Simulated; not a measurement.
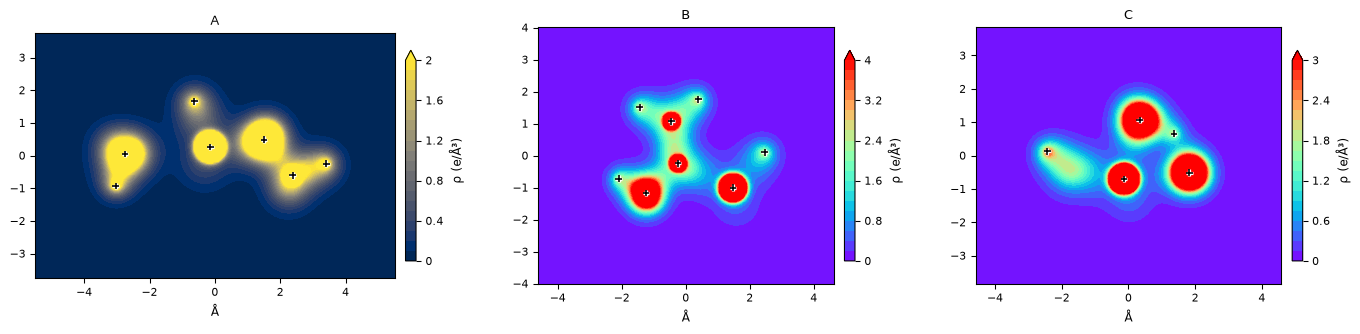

The total electron density of 3 systems, each on a plane through atoms (crosses mark nuclei in the plane).

Method: RKS PBE0-D4/def2-TZVPP.

System 1: C$_{2}$H$_{6}$OSi, the plane of atoms C2, C3 and O5. The product side of a reaction path; geometry: PBE0-D4/def2-TZVP.

```yaml
atoms:
  - { symbol: H, position_ang: [-0.9790, 1.7776, -1.2085] }
  - { symbol: C, position_ang: [0.3395, -0.2633, -1.4083] }
  - { symbol: C, position_ang: [-0.1551, 0.3042, -0.3086] }
  - { symbol: Si, position_ang: [0.0934, -0.4193, 1.4067] }
  - { symbol: O, position_ang: [-0.8843, 1.4535, -0.3049] }
  - { symbol: H, position_ang: [0.9118, -1.1783, -1.3441] }
  - { symbol: H, position_ang: [0.1901, 0.1639, -2.3978] }
  - { symbol: H, position_ang: [0.8085, 0.5526, 2.2733] }
  - { symbol: H, position_ang: [-1.2204, -0.7309, 2.0259] }
  - { symbol: H, position_ang: [0.8955, -1.6599, 1.2662] }
```

System 2: CH$_{6}$OSi···NH$_{3}$, the plane of atoms Si1, O3 and C4. The product side of a reaction path; geometry: PBE0-D4/def2-TZVP.

```xyz
13

Si   -0.1297   -0.3443   -0.1801
N     1.7454   -1.4528    1.2766
O    -1.3386    0.2865   -1.1354
C    -1.6186    1.6589   -1.1250
H    -0.4938   -0.0080    1.2243
H    -0.2022   -1.7815   -0.5178
H     2.2257   -0.7567    1.8336
H     1.1262    0.3387   -0.5974
H     1.3624   -2.1434    1.9108
H     2.4371   -1.9156    0.6994
H    -0.7519    2.2550   -1.4424
H    -2.4394    1.8571   -1.8186
H    -1.9228    2.0061   -0.1279
```

System 3: H$_{6}$NOSi···F, the plane of atoms Si1, O2 and H6. A transition-state structure; geometry: PBE0-D4/def2-TZVP.

```yaml
atoms:
  - { symbol: Si, position_ang: [-0.5385, -0.0340, -0.1596] }
  - { symbol: O, position_ang: [0.7608, -0.9281, 0.7686] }
  - { symbol: H, position_ang: [-0.7593, -0.0729, -1.6222] }
  - { symbol: H, position_ang: [-1.6730, 0.0285, 0.7801] }
  - { symbol: N, position_ang: [0.3373, 1.4665, -0.1176] }
  - { symbol: H, position_ang: [0.2584, -1.8205, 0.3605] }
  - { symbol: F, position_ang: [-0.8155, -1.9846, -0.2882] }
  - { symbol: H, position_ang: [1.6499, -0.7197, 0.4634] }
  - { symbol: H, position_ang: [0.2845, 2.0773, -0.9157] }
  - { symbol: H, position_ang: [0.4955, 1.9875, 0.7306] }
```

Question: Which map belongs to which system?

Answer: Panel A is system 2, CH$_{6}$OSi···NH$_{3}$: the plane holds Si, N, O, C and H. Si1···N2 (2.62 Å): the density falls to about 0.16 e/Å³ on the way. Panel B is system 1, C$_{2}$H$_{6}$OSi: the plane holds H, C, Si and O. C–C (1.33 Å): ρ at the midpoint is about 2.4 e/Å³. Panel C is system 3, H$_{6}$NOSi···F: the plane holds Si, O, H and F. F7···H6 (1.27 Å): the density falls to about 0.9 e/Å³ on the way.

Timing: 3 timed runs behind this (PBE0-D4/def2-TZVPP; inputs of 10 to 13 atoms) took 1.4 to 2.5 s of wall time each, on 4 threads of Arm Neoverse V1 or Arm Neoverse V2. Launch command: `dft run in.yaml --threads 4 --pin off --events-out ev --progress --plain --max-ram 9574MiB`. The hosts were shared, and the program was a development build.
